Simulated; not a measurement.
**Geometry relaxation, with input and output: Nb**

- system: Nb (Im-3m, 1 atom in the cell)
- method: DFT, r2SCAN, PAW with the program's default frozen-core files, scalar-relativistic, no spin polarisation

The structure was built on a prototype by a generator; it need not be a known phase. It belongs to a series of runs on one base structure; here: bulk cell relaxed. Figures and captions count atoms from 1; the log counts them from 0 in places.

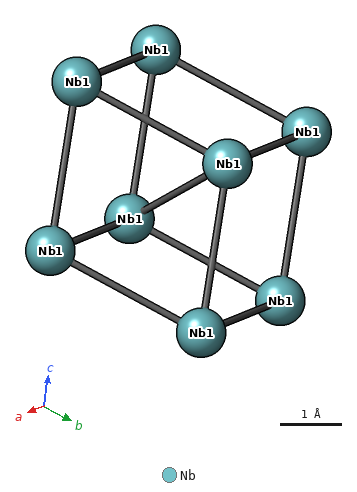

**Figure 1.** The input geometry (ball-and-stick view of the cell of the calculation, seen slightly off an axis; atoms are numbered from 1 in the order of the input).

**The input**
```yaml
crystal:
  lattice:
    - [-1.6503519298, 1.6503519298, 1.6503519298]
    - [1.6503519298, -1.6503519298, 1.6503519298]
    - [1.6503519298, 1.6503519298, -1.6503519298]
  atoms:
    - { symbol: Nb, position: [0.0, 0.0, 0.0] }
kpoints:
  mp_grid: { grid: [18, 18, 18] }
scf:
  occupations: { method: fermi_dirac, width: 0.05 }
hamiltonian:
  xc: r2scan
  pseudopotentials: { kind: paw }
output:
  forces: true
  stress: true
  write_density: true
  write_potential: true
  elf: true
  volumetric_format: npy
relax:
  f_tol: 0.005
  max_steps: 40
  cell: {}
```

Run on 2 threads of Intel Xeon (Granite Rapids), 32 GiB of memory available, shared host.

Run as:
```bash
dft run input.yaml --threads 2 --pin off --max-ram 4096MiB --backend cpu --events-out ev --progress --plain --runs-dir out
```

**The program's output**
```
Engine: dft, x86_64-unknown-linux-gnu
Pseudopotentials: kind: paw
Pseudopotential: Nb, paw, valence charge 13, recommended cutoff 500 eV (meta_gga), Nb.paw
Functional definition: r2SCAN
  parameter k0 = 0.174
  parameter k1 = 0.065
  parameter a1 = 4.9479
  exchange = r2scan_x(k0 = k0, k1 = k1, a1 = a1)
  correlation = r2scan_c
Crystal: 1 atoms, lattice volume = 17.980 Å³
Basis set: ecut = 500 eV, 459 PW (Γ), exchange–correlation on 96×96×96 points (64 copies of the dense FFT grid, shifted against one another)
Bands: 11, of which v1, the nominal top of the filled ones, is band 7 counted from 1 (6 counted from 0)
Symmetry: 48 space group operations
Space group: Im-3m (ITA 229), of the structure as read, at distance tolerance 2.6e-5 Å
k-points: 195 of 5832
Non-local potential: Nb, projectors of the file, l = 0: 3, l = 1: 2, l = 2: 2, l = 3: 1
PAW form: soft (Blöchl's): semilocal exchange-correlation on the pseudo side does not see the compensation charge
PAW frozen core: Nb, regenerated for the run's functional (the file was generated under x = pbe(κ = 0.804, μ = 0.2195149727645171), c = pbe(β = 0.06672455060314922))
PAW one-centre angular grid: Nb, 590 points (default); XC on 160 Gauss nodes
Initial density: superposition of atomic densities (neutral atoms: chi_scale 0, normalization atom), corrected by the library's trained network
Initial wavefunctions: pseudopotential atomic-orbital guess
Functional: x = r2scan, c = r2scan; τ floored in thin density (d = 2e-4 eV/Å³)
SCF iter   1: F=—  HF=-4563.638539 eV  |F-HF|=—  |Δ(HF+E_count)|=         —  Δρ=1.05e-2  dr2=1.63e-2  dr2_τ=9.82e-3  ethr=1.77e-3  ⟨swp⟩=5.4  Hψ=13300  notcnv=0
preconditioner: auto → none  [metal: Δε(μ)=0.009 eV  Ē_g=8.080 eV  σ=0.050 eV  W_gap=0.05  n_scr=0 (ndim 8)  ℏωp=19.6 eV  f_vac=0.000  D(μ)=1.54/eV (n_scr^D=18)]
SCF iter   2: F=—  HF=-4563.635391 eV  |F-HF|=—  |Δ(HF+E_count)|=   3.15e-3  Δρ=3.45e-3  dr2=6.67e-4  dr2_τ=6.23e-4  ethr=1.25e-4  ⟨swp⟩=2.9  Hψ=5518  notcnv=0  defer=29
SCF iter   3: F=—  HF=-4563.635727 eV  |F-HF|=—  |Δ(HF+E_count)|=   3.36e-4  Δρ=1.38e-3  dr2=9.80e-5  dr2_τ=1.95e-5  ethr=5.13e-6  ⟨swp⟩=1.7  Hψ=2764  notcnv=0  defer=29
SCF iter   4: F=—  HF=-4563.635817 eV  |F-HF|=—  |Δ(HF+E_count)|=   8.98e-5  Δρ=7.65e-5  dr2=5.32e-7  dr2_τ=5.06e-8  ethr=7.54e-7  ⟨swp⟩=2.5  Hψ=3013  notcnv=0  defer=29
iter 5 did not close the SCF: its close was put off for the readings that it lacked (scf_convergence_deferred on its scf_iter line)
SCF iter   5: F=-4563.635817 eV  HF=-4563.635817 eV  |F-HF|=3.51e-9  |Δ(HF+E_count)|=   2.91e-7  Δρ=2.20e-5  dr2=4.35e-8  dr2_τ=2.78e-8  ethr=4.09e-9  ⟨swp⟩=2.0  Hψ=3377  notcnv=0  defer=29
SCF iter   6: F=-4563.635817 eV  HF=-4563.635817 eV  |F-HF|=4.46e-10  |Δ(HF+E_count)|=   4.94e-9  Δρ=4.33e-6  dr2=1.62e-9  dr2_τ=1.90e-10  ethr=3.35e-10  ⟨swp⟩=4.8  Hψ=10566  notcnv=0
SCF 1 converged in 6 iterations: F = -4563.635817 eV  dr2 = 1.62e-9
  greatest PAW one-centre occupation: 1.000 electrons in one spin orbital (limit 2), on the Nb atom at site 0 (counted from 0), in its partial waves of l = 0
relax step   1: F+E_penalty+E_count = -4563.63581711 eV  Δ(F+E_penalty+E_count) = +0.000e0 eV  max|allowed force component| = 0.000e0 eV/Å  Δτ_max = 0.0000 Å  P = +0.612 GPa  Ω = 17.980 Å³  (6 SCF iters, dr2 threshold 1.00e-7 eV, accepted)
Crystal: 1 atoms, lattice volume = 18.197 Å³
Initial density: handed on by an earlier stage of this run
Initial wavefunctions: those handed on with the density
iter 1 solved again at ethr=3.39e-8 eV; its pass at ethr=3.10e-3 eV (dr2=4.40e-6 eV) is discarded
SCF iter   1: F=—  HF=-4563.631702 eV  |F-HF|=—  |Δ(HF+E_count)|=         —  Δρ=2.34e-4  dr2=4.43e-6  dr2_τ=1.99e-3  ethr=3.39e-8  ⟨swp⟩=3.5  Hψ=17444  notcnv=0
preconditioner: auto → none  [metal: Δε(μ)=0.019 eV  Ē_g=7.950 eV  σ=0.050 eV  W_gap=0.10  n_scr=0 (ndim 8)  ℏωp=19.5 eV  f_vac=0.000  D(μ)=1.55/eV (n_scr^D=18)]
SCF iter   2: F=—  HF=-4563.635082 eV  |F-HF|=—  |Δ(HF+E_count)|=   3.38e-3  Δρ=3.21e-4  dr2=7.60e-6  dr2_τ=1.13e-6  ethr=3.39e-8  ⟨swp⟩=3.4  Hψ=4308  notcnv=0
SCF iter   3: F=—  HF=-4563.635093 eV  |F-HF|=—  |Δ(HF+E_count)|=   1.11e-5  Δρ=1.29e-4  dr2=1.20e-6  dr2_τ=3.02e-7  ethr=3.39e-8  ⟨swp⟩=2.7  Hψ=3337  notcnv=0
SCF iter   4: F=—  HF=-4563.635095 eV  |F-HF|=—  |Δ(HF+E_count)|=   2.06e-6  Δρ=5.81e-5  dr2=3.19e-7  dr2_τ=8.61e-8  ethr=9.26e-9  ⟨swp⟩=2.0  Hψ=3112  notcnv=0
SCF iter   5: F=-4563.635096 eV  HF=-4563.635096 eV  |F-HF|=1.94e-8  |Δ(HF+E_count)|=   1.50e-7  Δρ=1.31e-5  dr2=1.33e-8  dr2_τ=1.99e-9  ethr=7.69e-10  ⟨swp⟩=5.2  Hψ=11254  notcnv=0
SCF 2 converged in 5 iterations: F = -4563.635096 eV  dr2 = 1.33e-8
relax step   2: F+E_penalty+E_count = -4563.63509564 eV  Δ(F+E_penalty+E_count) = +7.215e-4 eV  max|allowed force component| = 0.000e0 eV/Å  Δτ_max = 0.0000 Å  P = -1.469 GPa  Ω = 18.197 Å³  energy of the carried Pulay correction = -1.297e-4 eV  (5 SCF iters, dr2 threshold 1.00e-7 eV, rejected (line search))
Crystal: 1 atoms, lattice volume = 18.043 Å³
iter 1 solved again at ethr=1.63e-8 eV; its pass at ethr=3.10e-3 eV (dr2=2.12e-6 eV) is discarded
SCF iter   1: F=—  HF=-4563.634259 eV  |F-HF|=—  |Δ(HF+E_count)|=         —  Δρ=1.62e-4  dr2=2.24e-6  dr2_τ=9.85e-4  ethr=1.63e-8  ⟨swp⟩=3.1  Hψ=17245  notcnv=0
preconditioner: auto → none  [metal: Δε(μ)=0.020 eV  Ē_g=8.025 eV  σ=0.050 eV  W_gap=0.10  n_scr=0 (ndim 8)  ℏωp=19.5 eV  f_vac=0.000  D(μ)=1.55/eV (n_scr^D=18)]
SCF iter   2: F=—  HF=-4563.635892 eV  |F-HF|=—  |Δ(HF+E_count)|=   1.63e-3  Δρ=2.13e-4  dr2=3.16e-6  dr2_τ=5.14e-7  ethr=1.63e-8  ⟨swp⟩=3.6  Hψ=4351  notcnv=0
SCF iter   3: F=—  HF=-4563.635898 eV  |F-HF|=—  |Δ(HF+E_count)|=   6.21e-6  Δρ=8.83e-5  dr2=5.32e-7  dr2_τ=1.36e-7  ethr=1.63e-8  ⟨swp⟩=3.0  Hψ=3442  notcnv=0
SCF iter   4: F=—  HF=-4563.635899 eV  |F-HF|=—  |Δ(HF+E_count)|=   3.29e-7  Δρ=3.34e-5  dr2=9.98e-8  dr2_τ=2.85e-8  ethr=4.09e-9  ⟨swp⟩=2.0  Hψ=3097  notcnv=0
SCF iter   5: F=—  HF=-4563.635899 eV  |F-HF|=—  |Δ(HF+E_count)|=   6.10e-8  Δρ=7.51e-6  dr2=4.23e-9  dr2_τ=7.14e-10  ethr=7.67e-10  ⟨swp⟩=3.0  Hψ=3412  notcnv=0
SCF iter   6: F=—  HF=-4563.635899 eV  |F-HF|=—  |Δ(HF+E_count)|=   7.22e-9  Δρ=2.84e-6  dr2=6.58e-10  dr2_τ=9.85e-11  ethr=3.25e-11  ⟨swp⟩=3.0  Hψ=3454  notcnv=0
SCF iter   7: F=—  HF=-4563.635899 eV  |F-HF|=—  |Δ(HF+E_count)|=  7.45e-10  Δρ=1.59e-6  dr2=2.09e-10  dr2_τ=3.06e-11  ethr=5.06e-12  ⟨swp⟩=2.2  Hψ=2582  notcnv=0
SCF iter   8: F=—  HF=-4563.635899 eV  |F-HF|=—  |Δ(HF+E_count)|=  2.89e-10  Δρ=5.92e-7  dr2=2.89e-11  dr2_τ=4.09e-12  ethr=1.61e-12  ⟨swp⟩=2.6  Hψ=3149  notcnv=0
SCF iter   9: F=-4563.635899 eV  HF=-4563.635899 eV  |F-HF|=2.73e-12  |Δ(HF+E_count)|=  4.18e-11  Δρ=8.50e-8  dr2=5.91e-13  dr2_τ=7.84e-14  ethr=1.00e-12  ⟨swp⟩=5.0  Hψ=7243  notcnv=0
SCF 3 converged in 9 iterations: F = -4563.635899 eV  dr2 = 5.91e-13
relax step   3: F+E_penalty+E_count = -4563.63589876 eV  Δ(F+E_penalty+E_count) = -8.165e-5 eV  max|allowed force component| = 0.000e0 eV/Å  Δτ_max = 0.0000 Å  P = -0.006 GPa  Ω = 18.043 Å³  energy of the carried Pulay correction = -3.798e-5 eV  (9 SCF iters, accepted)
Initial wavefunctions: pseudopotential atomic-orbital guess (no wavefunctions were taken with the density)
iter 1 solved again at ethr=5.65e-9 eV; its pass at ethr=3.10e-3 eV (dr2=7.35e-7 eV) is discarded
SCF iter   1: F=—  HF=-4563.635935 eV  |F-HF|=—  |Δ(HF+E_count)|=         —  Δρ=1.14e-5  dr2=2.62e-9  dr2_τ=2.83e-8  ethr=5.65e-9  ⟨swp⟩=3.8  Hψ=20083  notcnv=0
preconditioner: auto → none  [metal: Δε(μ)=0.019 eV  Ē_g=8.019 eV  σ=0.050 eV  W_gap=0.10  n_scr=0 (ndim 8)  ℏωp=19.5 eV  f_vac=0.000  D(μ)=1.55/eV (n_scr^D=18)]
SCF iter   2: F=—  HF=-4563.635935 eV  |F-HF|=—  |Δ(HF+E_count)|=   5.21e-9  Δρ=5.62e-6  dr2=6.16e-10  dr2_τ=8.50e-10  ethr=2.01e-11  ⟨swp⟩=2.7  Hψ=3452  notcnv=0
SCF iter   3: F=—  HF=-4563.635935 eV  |F-HF|=—  |Δ(HF+E_count)|=  8.41e-10  Δρ=4.68e-7  dr2=2.73e-11  dr2_τ=8.89e-12  ethr=4.74e-12  ⟨swp⟩=2.4  Hψ=3434  notcnv=0
SCF iter   4: F=-4563.635935 eV  HF=-4563.635935 eV  |F-HF|=2.73e-12  |Δ(HF+E_count)|=  3.64e-12  Δρ=1.36e-7  dr2=8.98e-13  dr2_τ=4.94e-13  ethr=1.00e-12  ⟨swp⟩=5.0  Hψ=7257  notcnv=0
SCF 4 converged in 4 iterations: F = -4563.635935 eV  dr2 = 8.98e-13
relax step   4: F+E_penalty+E_count = -4563.63593547 eV  Δ(F+E_penalty+E_count) = -3.671e-5 eV  max|allowed force component| = 0.000e0 eV/Å  Δτ_max = 0.0000 Å  P = -0.004 GPa  Ω = 18.043 Å³  stress off target by 4.47e-3 GPa  SCF on the basis re-selected at this cell (its energy is not comparable with the rows above)  (4 SCF iters)
```

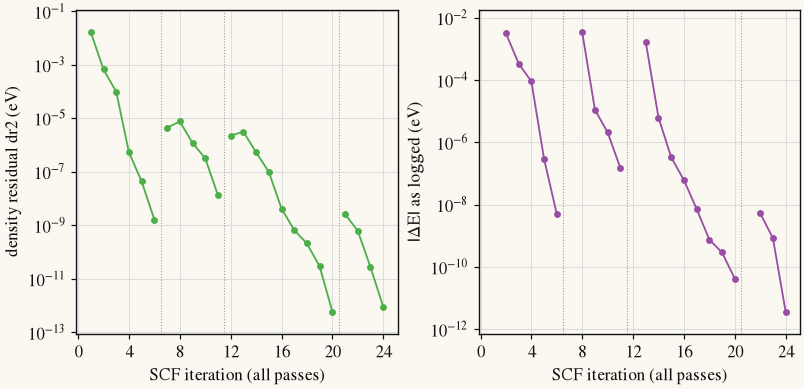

**Figure 2.** Convergence of the self-consistent field: density residual dr2 and size of the energy change against the SCF iteration. The dotted lines part the SCF passes of the relaxation: geometry steps, rejected trials and re-solves on a re-selected basis. The passes take 6, 5, 9 and 4 iterations.

```
basis re-selected at this cell: Δ(F+E_penalty+E_count) = -3.671e-5 eV, ΔP = +0.001 GPa vs the last step (what re-selecting the basis moved, of the pressure what is left beyond the Pulay correction that the steps carried, after the strain that the cell walked since its last selection, with what the two solves' SCF thresholds leave and, on support functions, any second-order correction that the steps lacked; it is no measure of the basis error at this ecutwfc). This SCF's stress stands 4.47e-3 GPa from its target on what of the cell is left free (relax.cell.stress_tol is 5.00e-2 GPa) and its largest allowed force component is 0.00e0 eV/Å (relax.f_tol is 5.00e-3 eV/Å): within both
SCF converged after 4 iterations
Free energy (F): -4563.635935 eV
Harris-Foulkes:  -4563.635935 eV  (|F-HF|=2.73e-12)
Internal energy: -4563.623375 eV  (E = F + TS)
E sigma→0 (E₀):  -4563.629655 eV
Entropy (-TS):   -0.012560 eV (-12.560 meV/atom)
Fermi energy:    17.680762 eV
--- Per-component energies (eV) ---
  E_band       = -78.878218
  E_kinetic    = 394.161707
  E_local      = -691.891354  (includes V_loc(G=0)·N_el)
  E_nonlocal   = 119.466310
  E_hartree    = 214.787487
  E_xc         = -169.721016
  E_vxc        = -236.861100  (∫ρ·V_xc dr)
  E_paw        = -3090.240065  (= ΣΔE_a)
  E_vpaw       = -108.261526  (= ΣTr[D̂ρ^β])
  E_aug_tail   = 0.000004  (compensation charges beyond the density's cutoff)
  E_vtau       = 14.932746  (kinetic-family band-sum trace: ∫τ·v_τ [+ j·A + Jᵃ·Aᵃ] dr)
  E_ewald      = -1339.994016
  E_core_change = -0.192431  (= ΣΔE_core)
  E_smearing   = -0.012560  (= −TS)
  E_closure    = 0.000000  (closes the sum)
  Σ components = -4563.635935   (vs F -4563.635935, Δ=0.00e0)
--- Forces (eV/Å), atoms counted from 1 ---
  atom   1  Nb    -0.00000000    -0.00000000    -0.00000000
  max |Σ_I F_I| component: 6.68e-32 eV/Å
--- Stress (GPa, compression-positive) ---
       -0.004470       0.000000       0.000000
       -0.000000      -0.004470      -0.000000
        0.000000      -0.000000      -0.004470
  P = ⅓ Tr σ = -0.0045 GPa (-0.045 kbar)
--- Band table (eV; the first three rows and the last of 195) ---
  k-point 0: bands = ["-38.4554", "-12.9979", "-12.9979", "-12.9979", "11.4340", "18.1385", "18.1385", "18.1385", "21.2535", "21.2535", "32.4453"]
  k-point 1: bands = ["-38.4475", "-13.0447", "-13.0119", "-12.9982", "11.5680", "18.0541", "18.1176", "18.2653", "21.1202", "21.2524", "32.5558"]
  k-point 2: bands = ["-38.4246", "-13.1784", "-13.0522", "-12.9994", "11.9522", "17.8211", "18.0306", "18.6408", "20.8349", "21.2564", "32.8277"]
  k-point 194: bands = ["-38.0010", "-13.9746", "-13.9746", "-13.9746", "13.8171", "13.8171", "23.5439", "23.5439", "23.5439", "27.1954", "27.1954"]
--- Relaxed structure (3 steps of the walk, 2 accepted, 1 SCFs on fresh bases) ---
  F+E_penalty+E_count = -4563.63593547 eV   max|allowed force component| = 0.000e0 eV/Å   (the final SCF, on the basis selected at the relaxed cell)
  cell:  # Å, volume = 18.0433 Å³
    - [-1.6522873185259013, 1.6522873185259013, 1.6522873185259013]
    - [1.6522873185259013, -1.6522873185259013, 1.6522873185259013]
    - [1.6522873185259013, 1.6522873185259013, -1.6522873185259013]
  atoms:
    - { symbol: Nb, position: [0.0, 0.0, 0.0] }
```

**File rho_z.tsv**
```
# z_ang	rho[e/angstrom^3]
# format = dft-planar-average/11
# lattice	-1.652287319	1.652287319	1.652287319
# lattice	1.652287319	-1.652287319	1.652287319
# lattice	1.652287319	1.652287319	-1.652287319
# sites	1
# site	41	0.000000000	0.000000000	0.000000000
0.000000	1.282288e0
0.119244	1.265962e0
0.238487	1.213571e0
0.357731	1.119477e0
0.476974	9.851771e-1
0.596218	8.247118e-1
0.715461	6.611944e-1
0.834705	5.172238e-1
0.953949	4.064830e-1
1.073192	3.314664e-1
1.192436	2.867049e-1
1.311679	2.640861e-1
1.430923	2.573040e-1
1.550166	2.640861e-1
1.669410	2.867049e-1
1.788653	3.314664e-1
1.907897	4.064830e-1
2.027141	5.172238e-1
2.146384	6.611944e-1
2.265628	8.247118e-1
2.384871	9.851771e-1
2.504115	1.119477e0
2.623358	1.213571e0
2.742602	1.265962e0
```

**File v_z.tsv**
```
# z_ang	v_es[eV]	v_tot[eV]
# format = dft-planar-average/11
# xc	r2scan
# density_cutoff_ev	2000
# datasets	Nb=:simpson_from_first_knot:soft:shift=0
# lattice	-1.652287319	1.652287319	1.652287319
# lattice	1.652287319	-1.652287319	1.652287319
# lattice	1.652287319	1.652287319	-1.652287319
# sites	1
# site	41	0.000000000	0.000000000	0.000000000
0.000000	-3.846945e0	-1.982871e1
0.119244	-3.457344e0	-1.938256e1
0.238487	-2.319384e0	-1.807266e1
0.357731	-5.215082e-1	-1.596904e1
0.476974	1.799982e0	-1.316824e1
0.596218	4.469398e0	-9.832009e0
0.715461	7.278798e0	-6.242134e0
0.834705	9.999888e0	-2.758797e0
0.953949	1.241067e1	3.069298e-1
1.073192	1.433417e1	2.749571e0
1.192436	1.567533e1	4.445384e0
1.311679	1.643185e1	5.378286e0
1.430923	1.666840e1	5.660398e0
1.550166	1.643185e1	5.378286e0
1.669410	1.567533e1	4.445384e0
1.788653	1.433417e1	2.749571e0
1.907897	1.241067e1	3.069298e-1
2.027141	9.999888e0	-2.758797e0
2.146384	7.278798e0	-6.242134e0
2.265628	4.469398e0	-9.832009e0
2.384871	1.799982e0	-1.316824e1
2.504115	-5.215082e-1	-1.596904e1
2.623358	-2.319384e0	-1.807266e1
2.742602	-3.457344e0	-1.938256e1
```

**Trajectory as extended XYZ (Å, eV, eV/Å), 4 frames, from step=1 to step=4**
```
1
Lattice="-1.6504 1.6504 1.6504 1.6504 -1.6504 1.6504 1.6504 1.6504 -1.6504" Properties=species:S:1:pos:R:3:forces:R:3 step=1 energy=-4563.63582 pressure_GPa=0.61
Nb    0.0000    0.0000    0.0000    0.0000   0.0000   0.0000
1
Lattice="-1.6570 1.6570 1.6570 1.6570 -1.6570 1.6570 1.6570 1.6570 -1.6570" Properties=species:S:1:pos:R:3:forces:R:3 step=2 energy=-4563.63510 pressure_GPa=-1.47 accepted=F
Nb    0.0000    0.0000    0.0000    0.0000   0.0000   0.0000
1
Lattice="-1.6523 1.6523 1.6523 1.6523 -1.6523 1.6523 1.6523 1.6523 -1.6523" Properties=species:S:1:pos:R:3:forces:R:3 step=3 energy=-4563.63590 pressure_GPa=-0.01
Nb    0.0000    0.0000    0.0000    0.0000   0.0000   0.0000
1
Lattice="-1.6523 1.6523 1.6523 1.6523 -1.6523 1.6523 1.6523 1.6523 -1.6523" Properties=species:S:1:pos:R:3:forces:R:3 step=4 energy=-4563.63594 pressure_GPa=-0.00
Nb    0.0000    0.0000    0.0000    0.0000   0.0000   0.0000
```

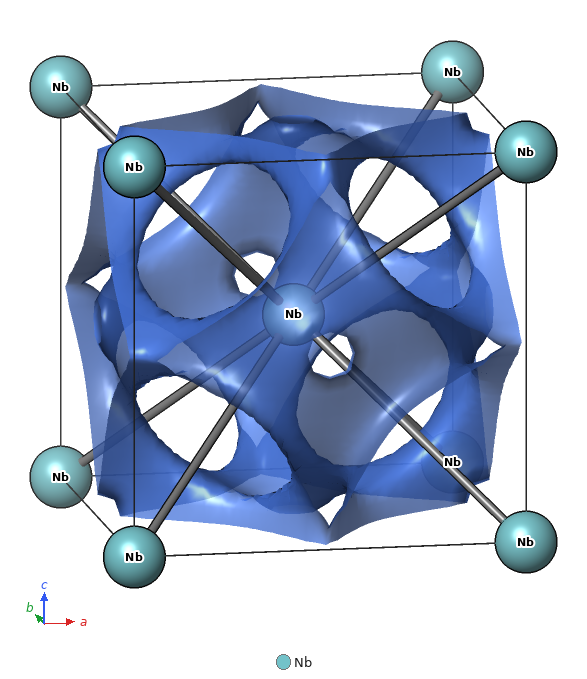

**Figure 3.** Isosurface of the electron localisation function at 0.4 (blue), seen slightly off an axis. Core shells and regions of very low density are left out. Sticks mark near contacts. The outline is the cell set on symmetry axes. Values along the shortest contacts: Nb–Nb (2.86 Å): the ELF is about 0.25 at the midpoint (no localised pair between them). Core electrons are frozen (PAW), so the fields are smoothed inside the atomic spheres.

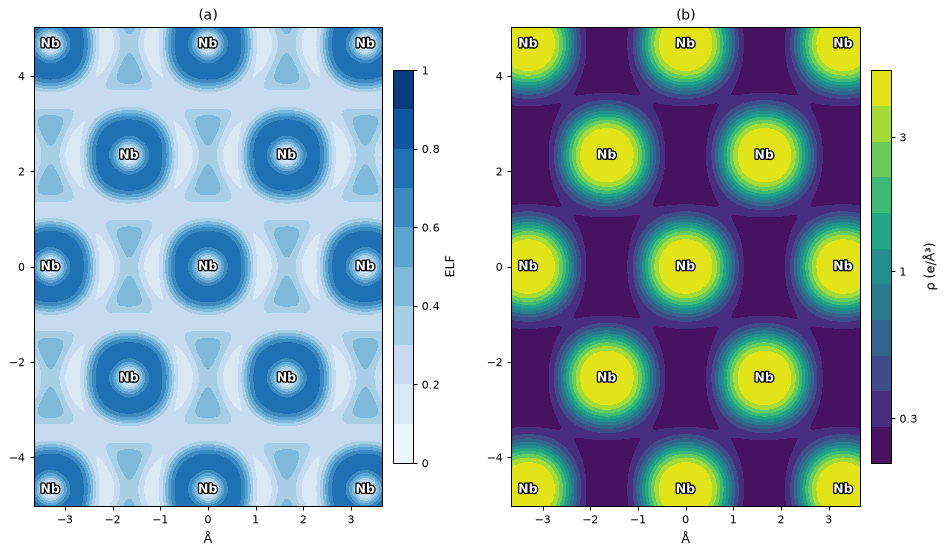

**Figure 4.** (a) electron localisation function; (b) valence charge density (pseudo) on the (110) plane of the conventional cell. The section cuts through Nb sites. Nb–Nb (2.86 Å): ρ at the midpoint is about 0.28 e/Å³; the ELF is about 0.25 at the midpoint; no shared electron pair. Away from the nuclei the density in this plane falls to 0.21 e/Å³ at its lowest. The strong features right at Nb lie inside the PAW spheres (semicore, d or f shells) and say nothing about bonding.

**Results in brief**

- outcome: converged
- space group (tolerance 0.01 Å): Im-3m (229)
- electrons treated: 13
- free energy: −4563.6359 eV
- Fermi energy: 17.681 eV
- pressure: 0.00 GPa
- final volume: 18.04 Å³
- largest force (length of the vector) at the end: under 0.001 eV/Å
- final cell: a = 2.862 Å, b = 2.862 Å, c = 2.862 Å, α = 109.47°, β = 109.47°, γ = 109.47°
- wall time: 5.5 s (CPU time 10 s)
- peak memory: 0.47 GiB
